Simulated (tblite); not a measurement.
# C5H8AlClO: the cost of one run

Programs: tblite 0.8.0 and PySCF 2.14.0, with density-fitted response routines of our own. Each step states its level of theory. These are calculated values for one molecule in the gas phase, unless marked as measured. Atoms are numbered from 0 throughout.

## Step 1: The molecule as given

16 atoms, charge 0, multiplicity 1; geometry from: force field or distance geometry start.

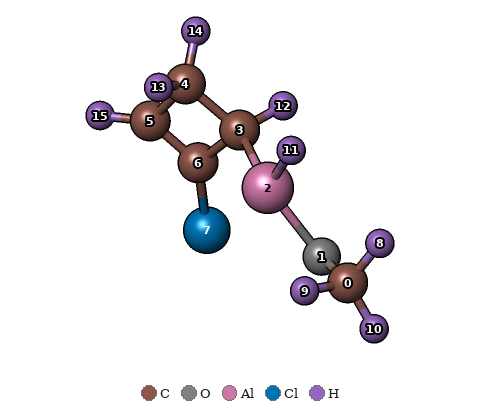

The starting geometry (carbon brown, oxygen grey, aluminium pink, chlorine blue, hydrogen purple), atoms numbered.

## Step 2: Geometry optimisation with GFN2-xTB

What the job is given:

```
{"job": {"kind": "relax", "xc": "GFN2-xTB", "basis": "xTB"}, "charge": 0, "multiplicity": 1}
C      3.184800    -0.918700     0.076600
O      1.835100    -1.180500    -0.205700
Al     0.872500     0.279400     0.360800
C     -1.028200     0.325000    -0.273200
C     -1.932400     1.281900     0.376700
C     -2.686600     0.095200     0.802500
C     -1.878700    -0.765700     0.238300
Cl    -1.853500    -2.515200     0.153900
H      3.464400    -0.064700    -0.585000
H      3.208800    -0.598500     1.141400
H      3.827100    -1.786900    -0.074100
H      1.686500     1.665900     0.259000
H     -1.049100     0.404500    -1.373100
H     -1.568700     1.831700     1.260300
H     -2.485600     1.970500    -0.315000
H     -3.604000    -0.015000     1.412700
```

Command:

```
$ OMP_NUM_THREADS=1 python probes_run.py task.json out
```

This one command runs all jobs of the session in turn.

Q: Estimate the wall time of this first job on 1 thread of Arm Neoverse N1, shared host.

About 1.8 s.
